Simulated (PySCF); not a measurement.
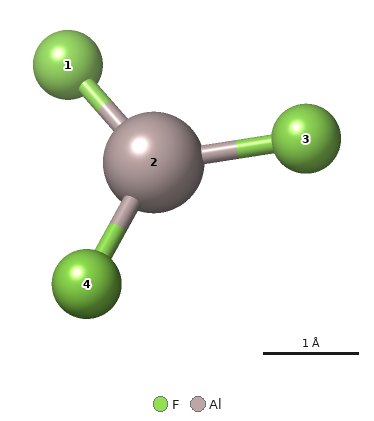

Figure 1. The input geometry (ball-and-stick view, seen at a tilt; atoms are numbered from 1 in the order of the input). Sticks mark near contacts. Bond lengths as drawn: Al–F 1.63 Å.

**AlF$_{3}$: geometry relaxation**

System: AlF$_{3}$, SMILES [F][Al]([F])[F].
Method: PBE0-D3(BJ)/def2-SVP geometry optimisation, gas phase (PySCF 2.14.0).

**The input**
```
{"job": {"xc": "PBE0", "basis": "def2-SVP", "d3": "d3bj", "grid": 1, "kind": "geom"}, "charge": 0, "multiplicity": 1}
F     -0.908270    -1.348863    -0.010478
Al     0.006296     0.002136    -0.011507
F      1.633885    -0.110876    -0.000625
F     -0.711444     1.467148    -0.023098
```

The first line tells a small driver script what to run in PySCF; the rest is the geometry in Å.

Run on 1 CPU thread, shared host.

Run as:
```bash
OMP_NUM_THREADS=1 python <driver script> task.json out
```

**What the program printed**
```
step   0  E = -541.45903997  max force = 0.008113
step   1  E = -541.45937668  max force = 0.002318
step   2  E = -541.45942903  max force = 0.000775
step   3  E = -541.45943265  max force = 0.000073
optimisation converged
```

**Trajectory as extended XYZ (Å, eV, eV/Å), 4 frames, from step=0 to step=3**
```
4
Properties=species:S:1:pos:R:3:forces:R:3 step=0 energy=-14733.85095
F    -0.9083   -1.3489   -0.0105   -0.2117  -0.3483   0.0004
Al    0.0063    0.0021   -0.0115   -0.0058  -0.0068   0.0013
F     1.6339   -0.1109   -0.0006    0.4172  -0.0159   0.0002
F    -0.7114    1.4671   -0.0231   -0.1997   0.3710  -0.0018
4
Properties=species:S:1:pos:R:3:forces:R:3 step=1 energy=-14733.86011
F    -0.8645   -1.3944   -0.0084    0.0657   0.0888  -0.0010
Al    0.0058    0.0027   -0.0113    0.0037   0.0004  -0.0003
F     1.6513   -0.0524   -0.0085   -0.1192   0.0204  -0.0009
F    -0.7725    1.4536   -0.0173    0.0497  -0.1095   0.0022
4
Properties=species:S:1:pos:R:3:forces:R:3 step=2 energy=-14733.86154
F    -0.8292   -1.4140   -0.0111    0.0212   0.0278   0.0000
Al    0.0056    0.0020   -0.0113    0.0019   0.0070  -0.0004
F     1.6496   -0.0103   -0.0116   -0.0399   0.0015   0.0002
F    -0.8060    1.4317   -0.0114    0.0167  -0.0363   0.0001
4
Properties=species:S:1:pos:R:3:forces:R:3 step=3 energy=-14733.86164
F    -0.8153   -1.4203   -0.0114   -0.0028  -0.0013   0.0000
Al    0.0056    0.0027   -0.0114   -0.0004  -0.0028   0.0001
F     1.6483    0.0034   -0.0112    0.0038   0.0017  -0.0001
F    -0.8184    1.4238   -0.0115   -0.0005   0.0023   0.0000
```

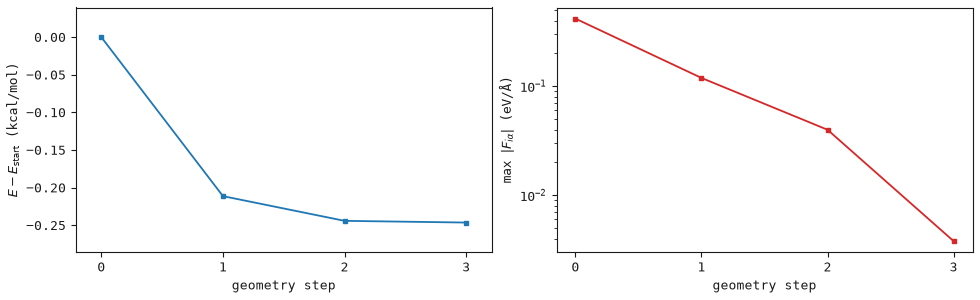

Figure 2. Progress of the relaxation, step by step (steps are counted from 0). F4 moves most after the best rigid fit: 0.012 Å. Largest moves by element: F 0.012 Å, Al 0.001 Å. Among the contacts that change: Al2–F3 1.632 → 1.643 Å. The energy falls by 0.25 kcal/mol in 3 geometry steps. The largest force component goes from 0.42 to 0.0038 eV/Å. (Atoms are counted from 1 in the order of the input.)

**Summary**

- outcome: converged
- total energy: −541.459433 hartree
- dipole moment: 0.01 D
- point group: D3h
- wall time: 3 s
- peak memory: 0.28 GiB

Hardware: one thread of Arm Neoverse V2. The machine was shared with other jobs.
